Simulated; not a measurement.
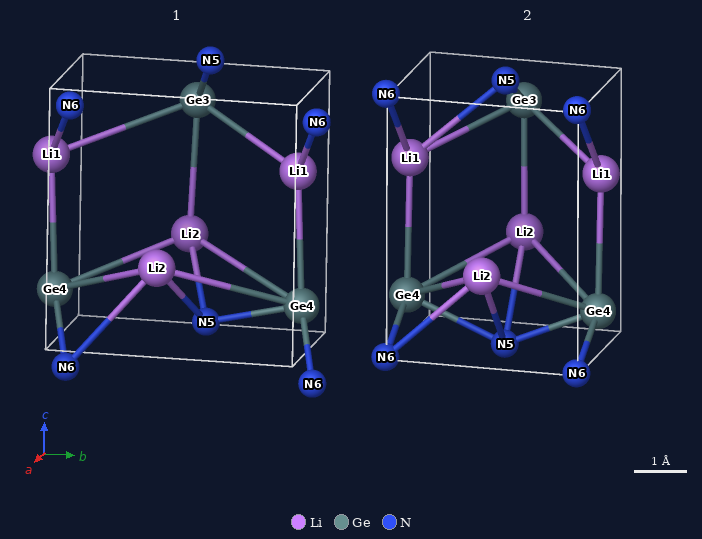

Two geometries of crystalline LiGeN (built on the CaClF-129 type type), drawn at one scale. One is the start of a relaxation, the other its converged end. Style: ball-and-stick. Shown: the cell of the calculation, reduced to other axes, slightly off an axis. Lengths and directions refer to the drawn axes.

Theory: DFT, PBEsol, plane waves, PAW. Settings: plane-wave cutoff 420 eV; k-point mesh 6 × 6 × 4; occupations fermi dirac; smearing width 0.05 eV; no spin polarisation; cell and atoms relaxed; force threshold 0.01 eV/Å; at most 120 steps.

**Which one is relaxed?**

Structure 1 is the relaxed one. Case: shaken. N6 moves most relative to the cell: 0.57 Å along [0 3 −2]. By element the largest moves are N 0.57 Å, Li 0.31 Å, Ge 0.17 Å. Cell: a 3.730 → 2.960 Å (−20.6 %), b 3.800 → 4.919 Å (+29.4 %), c 5.257 → 5.232 Å (−0.5 %), α 92.0° → 90.0°, β 90.7° → 90.0°, γ 91.2° → 90.0°. Volume +2.3 %. Among the contacts that change: Li1–N5 2.494 → 3.772 Å, Ge3–N6 2.025 → 3.055 Å, Ge4–N5 2.136 → 3.055 Å, Li2–N5 2.632 → 2.128 Å. Among the angles between lasting bonds that change: Ge4–N6–Ge4 133.4° → 97.3°, Li1–N6–Ge3 74.6° → 99.3°, Ge4–Li2–Ge4 82.3° → 60.9°. The space group (tolerance 0.01 Å) goes from P1 (No. 1) to Pmn2_1 (No. 31). The energy falls by 351 meV per atom in 22 accepted moves (27 points after the start). Largest force component: 1.4 eV/Å at the start, 0.0018 eV/Å at the end. Pressure: 3.38 GPa at the start and 0.01 GPa at the end. The line search rejected the trial steps at points 9, 16 of the run. At 3 points the geometry stayed and the basis and grid were re-selected for the new cell (energy shift of 31.0 meV per atom at most each time).

Limits of the set-up: layers or molecules are held without a dispersion correction, so their spacing is unreliable.

The PBEsol relaxation behind this (6 atoms in its input) needed 6.4 min of wall time on 2 threads of Arm Neoverse N1, with a peak memory of 0.43 GiB. The command was `dft run input.yaml --threads 2 --pin off --max-ram 2211MiB --backend cpu --events-out ev --progress --plain --runs-dir out`. The host was shared, so the time is rough. The program was a development build.
